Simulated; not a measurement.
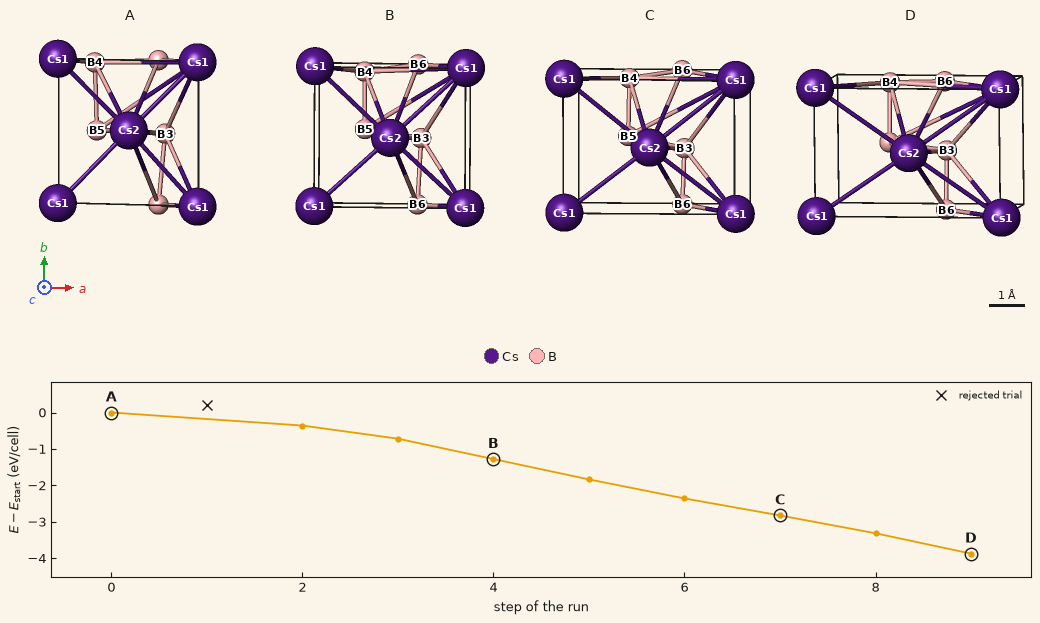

Frames of a relaxation of a crystal of CsB2 (a generated structure, set up in P1) (coarse preliminary run), marked on the history of the run. A ball-and-stick model of the cell of the calculation, seen along the c axis.

Method: DFT PBE, scalar-relativistic, plane waves, PAW.

The input:
```yaml
crystal:
  lattice:
    - [-3.0371582943, 2.9454137525, -0.059792981]
    - [2.9975475624, 2.9058030206, -0.0274173508]
    - [1.4849605963, -1.3821484854, -6.2048196631]
  atoms:
    - { symbol: Cs, position: [0.9930418674, -0.0027187397, 0.9880871674] }
    - { symbol: Cs, position: [0.501324188, 0.5131284498, 0.9912034876] }
    - { symbol: B, position: [0.7610764259, 0.4976346156, 0.5175636992] }
    - { symbol: B, position: [0.2579928864, 0.9784957634, 0.5300271581] }
    - { symbol: B, position: [0.2727848415, 0.5084320479, 0.4885562707] }
    - { symbol: B, position: [0.7137797908, 0.0050278629, 0.484562217] }
basis:
  ecutwfc: 420
kpoints:
  mp_grid: { grid: [6, 6, 6] }
hamiltonian:
  xc: pbe
scf:
  occupations: { method: gaussian, width: 0.2 }
  lower_state_search: "off"
output:
  forces: true
  stress: true
  eigenvalues: true
relax:
  adjacent_minimum: "off"
  f_tol: 0.025
  max_steps: 60
  cell: { stress_tol: 0.25 }
```

Launched with:
```bash
dft run input.yaml --threads 1 --pin off --max-ram 2048MiB --backend cpu --events-out ev --progress --plain --runs-dir out
```

Q: Describe the path.

A: The run was cut off at its time limit before the relaxation converged, so the last structure is only a point on the way. The largest move relative to the cell is that of B3, 0.59 Å roughly along [−3 −1 0]. By element the largest moves are B 0.59 Å, Cs 0.10 Å. The volume changes by +10.9 %, with a 4.231 → 5.596 Å (+32.3 %), b 4.175 → 3.712 Å (−11.1 %), c 6.528 → 6.427 Å (−1.6 %), α 88.7° → 95.9°, β 107.3° → 113.1°, γ 91.8° → 90.3°. Among the contacts that change: B3–B5 2.228 → 3.887 Å, B4–B6 2.238 → 3.885 Å, Cs2–B3 3.690 → 4.603 Å, Cs1–B4 3.495 → 4.212 Å. Among the angles between lasting bonds that change: Cs2–B4–B5 135.3° → 122.5°, Cs2–B5–B4 81.4° → 94.1°, Cs2–B3–B5 83.5° → 95.8°. The space group stays P1 (No. 1). After 8 accepted moves (9 points after the start) the energy has fallen by 3.873 eV per cell of the calculation. Largest force component: 1.2 eV/Å at the start, 0.67 eV/Å at the end. The pressure goes from 1.66 to 0.46 GPa. The line search rejected the trial step at point 1 of the run, counted from 0. Cost: 6.4 min on 1 thread of Arm Neoverse V1, on a shared host, peak memory 0.5 GiB. From step 0 to 4: B4 moves most (0.32 Å), volume +4.2 %, energy −1.278 eV per cell of the calculation. From step 4 to 7: B3 moves most (0.20 Å), volume +5.7 %, energy −1.548 eV per cell of the calculation. From step 7 to 9: B6 moves most (0.11 Å), volume +0.7 %, energy −1.047 eV per cell of the calculation.

| step | E − E(0), meV/atom | largest force component, eV/Å | pressure, GPa | volume, Å³/atom | note |
| --- | --- | --- | --- | --- | --- |
| 0 | 0.00 | 1.2202 | 1.66 | 18.341 |  |
| 1 | 32.39 | 3.4118 | 0.71 | 18.875 | rejected |
| 2 | -59.52 | 0.8459 | 1.70 | 18.515 |  |
| 3 | -119.62 | 0.8599 | 2.12 | 18.810 |  |
| 4 | -212.94 | 0.7527 | 4.72 | 19.116 |  |
| 5 | -305.98 | 1.1532 | 6.70 | 19.496 |  |
| 6 | -392.93 | 0.8870 | 4.94 | 19.866 |  |
| 7 | -470.88 | 1.0125 | 2.93 | 20.199 |  |
| 8 | -552.37 | 0.7811 | 1.35 | 20.412 |  |
| 9 | -645.44 | 0.6718 | 0.46 | 20.337 |  |
